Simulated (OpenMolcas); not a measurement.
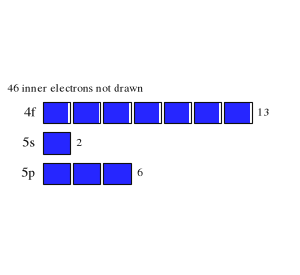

**Figure 1.** The outer shells of the leading configuration of the lowest level: a box for each of the 2l + 1 orbitals, shaded by the share of the shell that is filled, with the electron count at the right.

# Multiconfigurational calculation, with input and output: Tm²⁺ complex

System: Tm²⁺ with 6 ligands (H2O; octahedron, 2.53 Å), with no charges around it.
Method: state-averaged SS-CASPT2, IPEA shift 0.25, imaginary shift 0.1 hartree, closed shells 5s 5p of the metal and the valence shells of the ligands correlated, active space 13 electrons in the shell 4f, basis ANO-RCC-VDZP on the metal and ANO-RCC-VDZP on the ligands, DKH2 scalar Hamiltonian, spin-orbit coupling by RASSI with atomic mean-field integrals (OpenMolcas).

## Input file
```
&GATEWAY
Coord
19

Tm 0.0 0.0 0.0
O 2.530000 0.000000 0.000000
H 3.106978 0.779741 0.000000
H 3.106978 -0.779741 0.000000
O 0.000000 2.530000 0.000000
H 0.000000 3.106978 0.779741
H 0.000000 3.106978 -0.779741
O -2.530000 0.000000 0.000000
H -3.106978 0.779741 0.000000
H -3.106978 -0.779741 0.000000
O 0.000000 -2.530000 0.000000
H 0.000000 -3.106978 0.779741
H 0.000000 -3.106978 -0.779741
O 0.000000 0.000000 2.530000
H 0.779741 0.000000 3.106978
H -0.779741 0.000000 3.106978
O 0.000000 0.000000 -2.530000
H 0.779741 0.000000 -3.106978
H -0.779741 0.000000 -3.106978
Basis=Tm.ANO-RCC-VDZP,H.ANO-RCC-VDZP,O.ANO-RCC-VDZP
Group=XYZ
NoMove
AngMom=0.0 0.0 0.0
AMFI
RICD
&SEWARD
&RASSCF
FileOrb=start.orb
Symmetry=2
Spin=2
nActEl=13 0 0
Inactive=30 27
Ras2=0 7
CIRoot=7 7 1
SDav=7
CIMx=300
Iter=150 100
PrWF=0.3
OrbListing=Nothing
MaxOrb=0
LevShft=1.0
>>> COPY $Project.JobIph JOB001
&RASSI
NrOfJobIphs=1 7
1 2 3 4 5 6 7
IphNames
JOB001
EJob
SpinOrbit
DIPRint=1.0
SOCoupling=1000.0
Subsets=2
Property=9
'ANGMOM' 1 'ANGMOM' 2 'ANGMOM' 3 'MLTPL  1' 1 'MLTPL  1' 2 'MLTPL  1' 3
'AMFI' 1 'AMFI' 2 'AMFI' 3
SOProperty=3
'ANGMOM' 1 'ANGMOM' 2 'ANGMOM' 3
>>> COPY JOB001 $Project.JobIph
&CASPT2
Multistate=7 1 2 3 4 5 6 7
NoMult
Frozen=17 12
IPEA=0.25
Imaginary=0.1
MaxIter=60
WThr=0.0 0.3 0.05
PrWF=0.5
NoMix
```

The file start.orb holds starting orbitals from an earlier step. A driver script formed the levels outside the program, from RASSI's spin-orbit matrix and the CASPT2 energies (for multi-state variants, the effective Hamiltonian), averaged over the components of each term or state. The log and the time are those of the CASPT2 step.

Launched with:
```bash
OMP_NUM_THREADS=1 MOLCAS_MEM=2457 MOLCAS_PROJECT=a pymolcas a.inp > a.log  # once for each step of the input, in one work folder
```

## Log (extracts)
```
--- CASPT2 ---
Orbital specifications:
      -----------------------

      Symmetry species                           1   2
                                                ag  au
      Frozen orbitals                           17  12
      Inactive orbitals                         13  15
      Active orbitals                            0   7
      Secondary orbitals                        78  70
      Deleted orbitals                           0   0
      Number of basis functions                108 104
Type of calculation                        SS-CASPT2
      Fock operator                              state-specific
      IPEA shift                                 0.25
      Real shift                                 0.00
      Imaginary shift                            0.10
      The input orbitals will be transformed to quasi-canonical
Reference energy:      -14011.0831567845
      E2 (Non-variational):      -2.3437448779
      Shift correction:          -0.0014614739
      E2 (Variational):          -2.3452063518
      Total energy:          -14013.4283631363
      Residual norm:              0.0000001403
      Reference weight:           0.65883
      Contributions to the CASPT2 correlation energy
      Active & Virtual Only:         -0.5675488597
      One Inactive Excited:          -0.3392830811
      Two Inactive Excited:          -1.4369129371
Reference energy:      -14011.0831567845
      E2 (Non-variational):      -2.3437584223
      Shift correction:          -0.0014615672
      E2 (Variational):          -2.3452199895
      Total energy:          -14013.4283767740
      Residual norm:              0.0000001413
      Reference weight:           0.65883
      Contributions to the CASPT2 correlation energy
      Active & Virtual Only:         -0.5675526125
      One Inactive Excited:          -0.3392906732
      Two Inactive Excited:          -1.4369151366
::    CASPT2 Root  1     Total energy: -14013.42836314
::    CASPT2 Root  2     Total energy: -14013.42837677
::    CASPT2 Root  3     Total energy: -14013.42835537
::    CASPT2 Root  4     Total energy: -14013.42733449
::    CASPT2 Root  5     Total energy: -14013.42743155
::    CASPT2 Root  6     Total energy: -14013.42733752
::    CASPT2 Root  7     Total energy: -14013.42671309
```

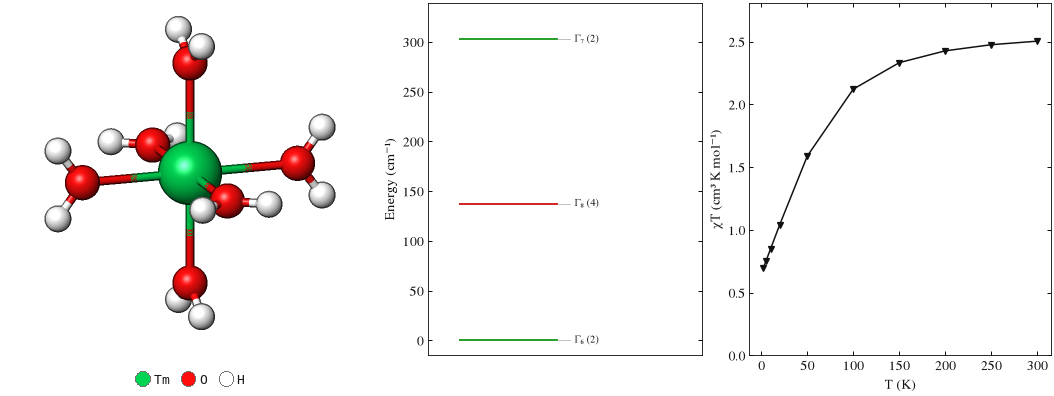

**Figure 2.** Tm²⁺ (4f¹³) with 6 ligands, H₂O, at 2.53 Å (arrangement: octahedron, Th), and its levels and susceptibility. Labels give the representation in O, Td, D4 or D3 as the site allows (double group for half-integer spin) where it could be assigned and, in brackets, the degeneracy; spin-free states, where drawn, share the zero of the spin-orbit levels. Powder susceptibility by Van Vleck's formula. The ground level is Γ₆, a Kramers doublet, 100 % from states of spin multiplicity 2. Its principal g values are 2.64, 2.64 and 2.64, isotropic. The next level lies at 137 cm⁻¹ (Γ₈). The lowest J multiplet spreads over 302 cm⁻¹. χT is 0.693 cm³ K mol⁻¹ at 2 K and 2.50 at 300 K, an effective moment of 4.48 μB.

## Results in brief

- outcome: converged
- energy of the lowest spin-free term: −14013.42837 hartree
- energy of the lowest spin-orbit level: −14013.44559 hartree
- CASPT2 correlation energy: −2.3452 hartree
- largest spread among components of a term: 21.3 cm⁻¹
- lowest reference weight: 0.659
- hardware: 1 thread of Arm Neoverse V1, 24 GiB of memory available, shared host
- wall time: 77 s
- peak memory: 0.6 GiB

## Remarks

Limits: distances are set from ionic radii, not optimised.
